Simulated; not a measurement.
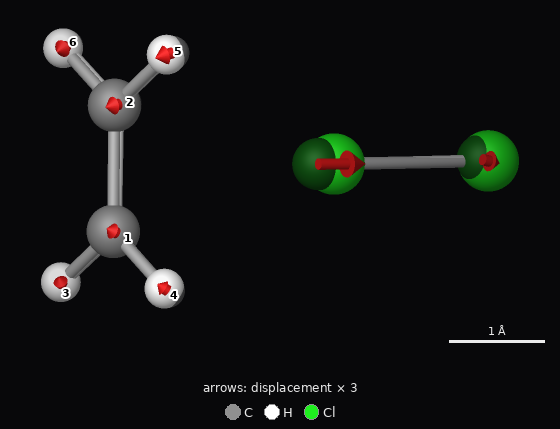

This is a relaxation of C2H4Cl2. The starting structure is drawn faded, the final one solid; red arrows show the displacements, 3 times their true length. The two geometries are superimposed by the best rigid fit.

Style: ball-and-stick. Shown from a free direction.

These are results of RKS PBE0-D4/def2-TZVP, not measurements.

Input file:
```yaml
crystal:
  periodic: [false, false, false]
  atoms:
    - {symbol: C, position_ang: [-0.044028, -0.571841, -0.993722]}
    - {symbol: C, position_ang: [0.106542, 0.764355, -0.826091]}
    - {symbol: H, position_ang: [0.824475, -1.246914, -1.061207]}
    - {symbol: H, position_ang: [-1.040399, -1.032396, -1.086195]}
    - {symbol: H, position_ang: [-0.761472, 1.440573, -0.775515]}
    - {symbol: H, position_ang: [1.103293, 1.227017, -0.751015]}
    - {symbol: Cl, position_ang: [-0.131588, -0.399759, 3.809459]}
    - {symbol: Cl, position_ang: [-0.056823, -0.181036, 1.684085]}
basis:
  gaussian: {orbitals: def2-TZVP}
hamiltonian: {xc: pbe0, dispersion: d4}
relax: {f_tol: 0.005, max_steps: 200}
```

Question: What did the optimiser do to the structure, and how much energy did it gain?

Answer: The atom that moves furthest after the best rigid fit is Cl8 (0.21 Å). Largest moves by element: Cl 0.21 Å, H 0.07 Å, C 0.06 Å. Some distances before and after: C2–Cl8 2.687 → 2.944 Å, C1–Cl8 2.706 → 2.945 Å, Cl7–Cl8 2.138 → 2.009 Å, C1–C2 1.355 → 1.328 Å. After 5 accepted moves (6 points after the start) the energy has fallen by 3.23 kcal/mol. Largest force component: 1.3 eV/Å at the start, 0.0038 eV/Å at the end. The line search rejected the trial step at point 4 of the run. The run took of the order of 60 core-seconds on a shared host.

Limits of the set-up: the start holds two separate molecules, 2.7 Å apart at their closest, whose relative position is a soft coordinate.
